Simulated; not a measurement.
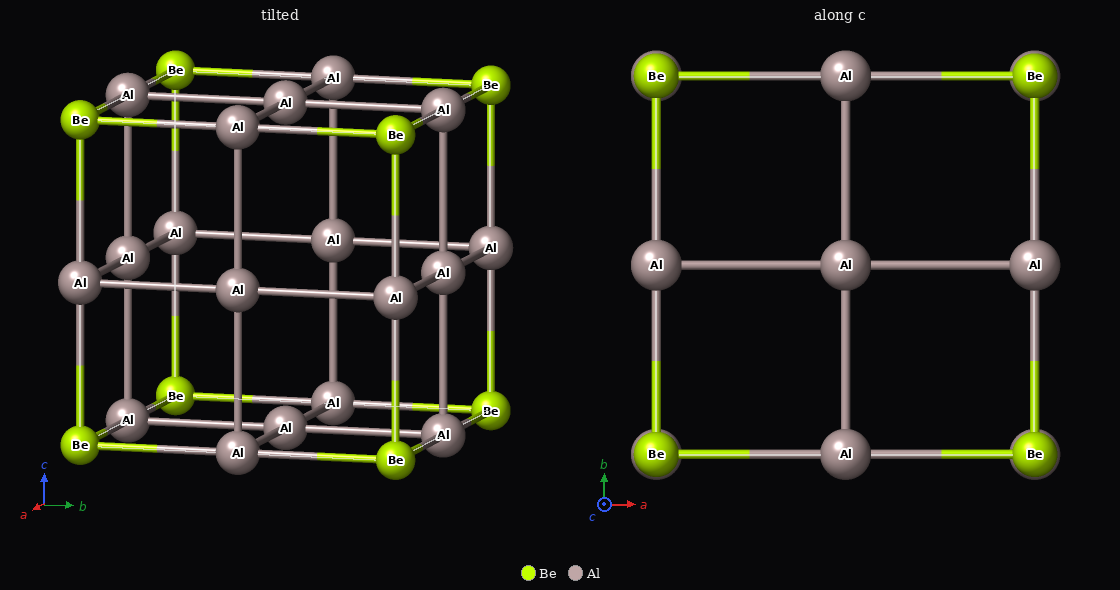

The image is a ball-and-stick drawing of a crystal, viewed slightly off an axis and along the c axis. The lines enclose the conventional unit cell; boundary atoms appear with their images. Cell: a = 5.22 Å, b = 5.22 Å, c = 5.22 Å, α = 90.00°, β = 90.00°, γ = 90.00°.

It goes back to a random cell made by a generator, so it need not be a real form of the compound. Earlier steps of the study may have refined or changed the cell and positions. It went into a calculation with the program.

Notes on the structure:

Answer. Chemical formula BeAl6. Space group Pm-3m (No. 221), lattice primitive cubic. In the cell are 1 Be, 6 Al, which makes 1 formula unit. Coordination numbers (contacts within bonding distance): Be 6 and Al 4 to 6 (mean 5.0).

Theory: DFT PBE, scalar-relativistic, plane waves, PAW. Numerical settings: a cutoff energy of 420 eV, an 8×8×8 mesh of k-points, Gaussian smearing of 0.1 eV, no spin polarisation.

Is the electronic structure metallic or gapped?

Answer. A metal: bands cross the Fermi level.

Give the Bader charge of each element.

Answer. Be -0.06 e; Al -0.03 to +0.06 e.

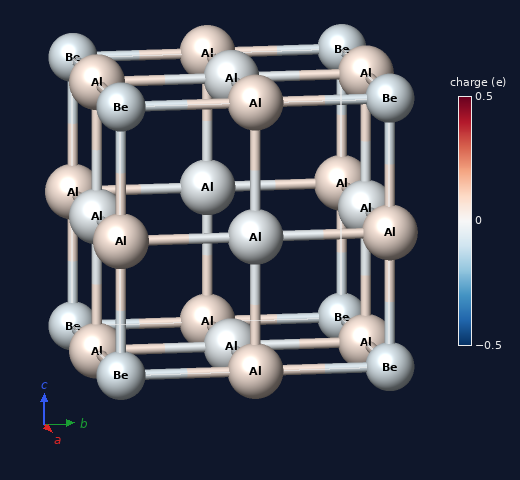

The atoms coloured by those charges. The run's cell of 7 atoms is drawn.

Is the geometry at rest?

Answer. Yes. All forces vanish to within 0.01 eV/Å. The pressure is 0.0 GPa, close to zero.

Time and hardware: the PBE single point behind this (7 atoms in its input) took 1.8 min on one thread of Intel Xeon Platinum 8488C (Sapphire Rapids), with a peak memory of 0.51 GiB. Command: `dft run input.yaml --threads 1 --pin off --max-ram 2048MiB --backend cpu --events-out ev --progress --plain --runs-dir out`. The host was shared, so the time is rough. The program was a development build.
